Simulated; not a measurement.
Single-point calculation, with input and output: Ti₂C

Ti₂C (3 atoms in the cell), set up with DFT, LDA, norm-conserving pseudopotentials, the program's default files, scalar-relativistic.

It belongs to a series of runs on one base structure; here: volume scaled by 1, norm-conserving files.

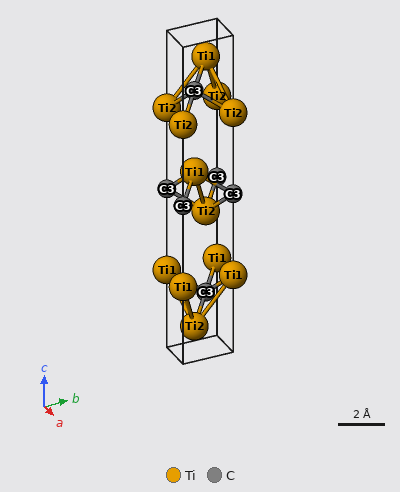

The input geometry (ball-and-stick view of the cell 3 times as large as that of the calculation, set on its symmetry axes, seen slightly off an axis; atoms are numbered from 1 in the order of the input).

### Input
```yaml
crystal:
  lattice:
    - [1.5353000866, 0.8864059183, 4.8476796605]
    - [-1.5353000866, 0.8864059183, 4.8476796605]
    - [0.0, -1.7728118366, 4.8476796605]
  atoms:
    - { symbol: Ti, position: [0.2439514817, 0.2439514817, 0.2439514817] }
    - { symbol: Ti, position: [0.7560485183, 0.7560485183, 0.7560485183] }
    - { symbol: C, position: [0.5, 0.5, 0.5] }
kpoints:
  mp_grid: { grid: [14, 14, 14] }
scf:
  occupations: { method: fermi_dirac, width: 0.05 }
hamiltonian:
  xc: lda
  pseudopotentials: { kind: nc }
output:
  forces: true
  stress: true
  eigenvalues: true
  efg: { contact_densities: true }
  populations: true
```

Launch command:
```bash
dft run input.yaml --threads 1 --pin off --max-ram 3072MiB --backend cpu --events-out ev --progress --plain --runs-dir out
```

### Log
```
Error: output.efg without hamiltonian.pseudopotentials.kind: paw|paw_fr|all_electron or hamiltonian.pseudopotentials.kind: all_electron — the all-electron EFG reconstruction needs the PAW one-centre densities; drop the efg request, or set kind: paw (paw_fr under spin-orbit coupling) (under a functional that reads the kinetic-energy density, kind: paw is refused in some combinations and carries risks of its own in the rest: see hamiltonian.xc for the refusals and hamiltonian.pseudopotentials.kind for the risks, both in the input reference; kind: paw is refused beside gw.static_remainder)
```

### Outcome

| quantity | value |
| --- | --- |
| outcome | refused by the program |
| space group (tolerance 0.01 Å) | R-3m (166) |
| hardware | 1 thread of Arm Neoverse V1, 24 GiB of memory available, shared host |

### Diagnosis

The program refused the input: “output.efg without hamiltonian.pseudopotentials.kind: paw|paw_fr|all_electron or hamiltonian.pseudopotentials.kind: all_electron — the all-electron EFG reconstruction needs the PAW one-centre densities …”

Run time: the run behind this (3 atoms in its input) lasted 0.02 s of wall time on one thread of Arm Neoverse V1. The machine was shared with other jobs. The program was a development build.
